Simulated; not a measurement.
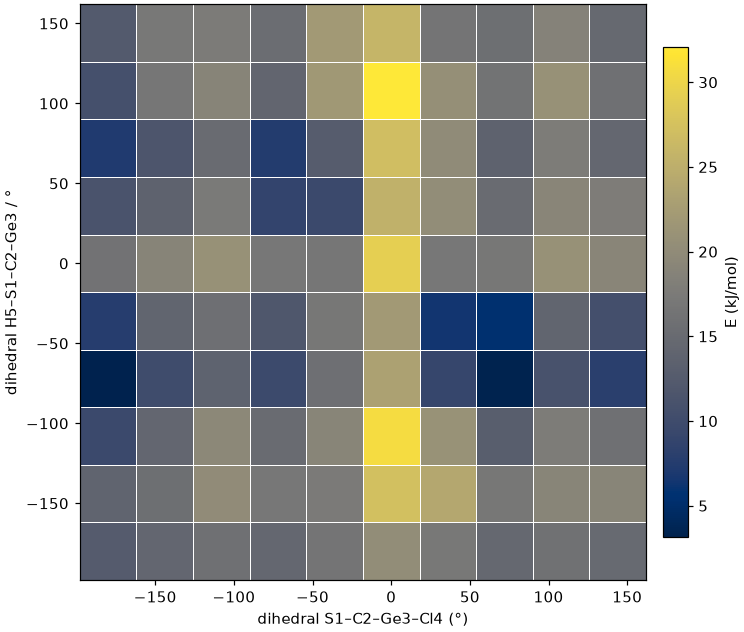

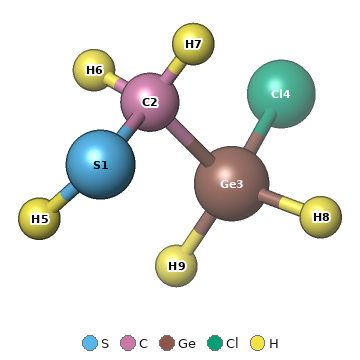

Energy landscape of CH₅ClGeS, SMILES S[CH2][GeH2][Cl]. First axis: dihedral S1–C2–Ge3–Cl4. Second axis: dihedral H5–S1–C2–Ge3. Nothing is relaxed (all other coordinates rigid). The scan uses a 10 × 10 grid. Points are written as (first, second). Energies: kJ/mol, counted from the relaxed molecule at the same level. Energies and slopes of some neighbouring points disagree (a jump in structure or state, or too coarse a mesh). The calculation used RKS PBE0-D4/def2-SVP.

Drawn: one coloured cell a grid point. The second picture is the structure at the lowest point.

**Describe this landscape.**

The lowest grid point is at (−180°, −72°), 3.2 kJ/mol from the relaxed molecule at the same level. Some other grid points that lie below all their computed neighbours, which need not make them true minima: (72°, −72°) (0.17 kJ/mol higher); (−180°, 72°) (4.1 kJ/mol higher); (−72°, 72°) (4.2 kJ/mol higher). The highest grid point, (0°, 108°), lies 28.9 kJ/mol above the lowest.

The values on the grid:

```tsv
dihedral H5–S1–C2–Ge3 ↓, dihedral S1–C2–Ge3–Cl4 →	−180	−144	−108	−72	−36	0	36	72	108	144
144	12.3	17.1	17.5	15.2	22.1	26.0	16.5	15.6	18.7	14.7
108	10.6	16.7	18.9	14.2	21.8	32.1	20.6	16.3	20.8	15.9
72	7.2	11.6	15.1	7.4	12.7	27.0	20.0	13.6	17.6	14.4
36	11.2	13.6	17.3	8.8	9.5	25.3	20.3	15.1	19.1	17.7
0	16.2	18.9	20.8	17.0	16.7	29.2	17.0	16.9	20.8	19.1
−36	7.7	14.0	15.8	11.8	16.8	22.0	6.3	5.4	14.0	10.5
−72	3.2	10.0	13.7	9.7	15.8	23.2	9.1	3.3	11.0	8.0
−108	9.5	14.2	19.5	15.1	19.0	30.7	21.0	13.0	17.6	15.9
−144	13.9	15.7	20.0	17.0	17.4	27.2	24.0	16.9	19.0	19.1
−180	12.5	14.3	15.8	14.4	16.6	20.2	17.1	14.6	16.0	14.9
```

Each point was launched as `dft run input.yaml --threads 1 --pin off --max-ram 2560MiB --backend cpu --events-out ev --progress --plain --runs-dir out`. The whole map (100 points run) took 11 min on 1 thread of Arm Neoverse V1 (shared host).
